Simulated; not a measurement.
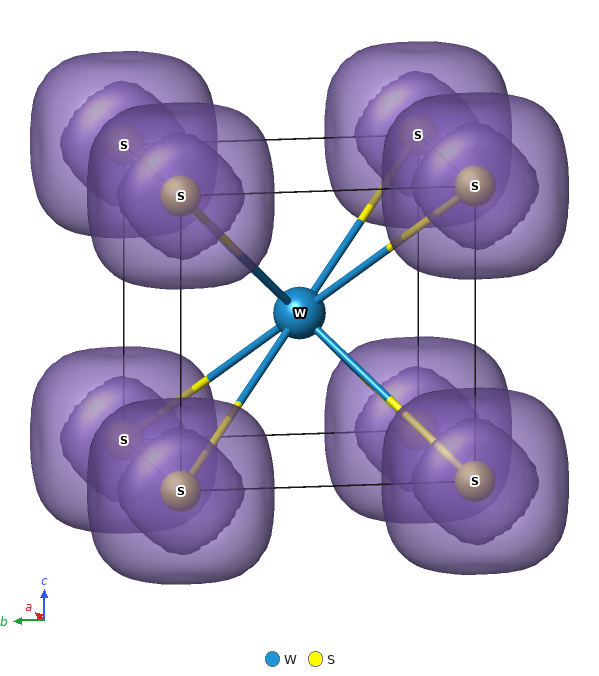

*WS. Isosurface of the electron localisation function at 0.7 (purple), seen at an oblique angle. Only the valence region is drawn (cores and ρ < 0.01 e/Å³ removed). Sticks mark near contacts.*

Space group Pm-3m; a generated structure, not necessarily the stable one; computed pressure about 11 GPa in this cell.

The calculation used Kohn-Sham DFT of a periodic cell, PBE, built-in PAW.

Input file:

```
crystal:
  lattice:
    - [2.9672378545, 0.0, 0.0]
    - [0.0, 2.9672378545, 0.0]
    - [0.0, 0.0, 2.9672378545]
  atoms:
    - { symbol: W, position: [0.5, 0.5, 0.5] }
    - { symbol: S, position: [0.0, 0.0, 0.0] }
hamiltonian:
  xc: pbe
  pseudopotentials: { kind: paw }
kpoints:
  mp_grid: { grid: [9, 9, 9] }
scf:
  occupations: { method: fermi_dirac, width: 0.05 }
output:
  forces: true
  stress: true
  eigenvalues: true
  write_density: true
  write_potential: true
  elf: true
  volumetric_format: npy
```

Run with:

```sh
dft run input.yaml --threads 2 --pin off --max-ram 5632MiB --backend cpu --events-out ev --progress --plain --runs-dir out
```

Below, planes, directions and counts refer to the conventional cell (a = 2.97 Å, b = 2.97 Å, c = 2.97 Å, α = 90.00°, β = 90.00°, γ = 90.00°).

### Identify the bonds, lone pairs and shells in this picture.

At this value the surface marks out one region wrapped around S (its valence shell), counted in one cell of 2 atoms. Any copies at cell faces, edges or corners count once.

Values along some short contacts:
W–S (2.57 Å): the ELF peaks at about 0.85 in the valence shell of S, 0.8 Å from its nucleus, and is about 0.35 at the midpoint. W–W (2.97 Å): the ELF is about 0.40 at the midpoint.
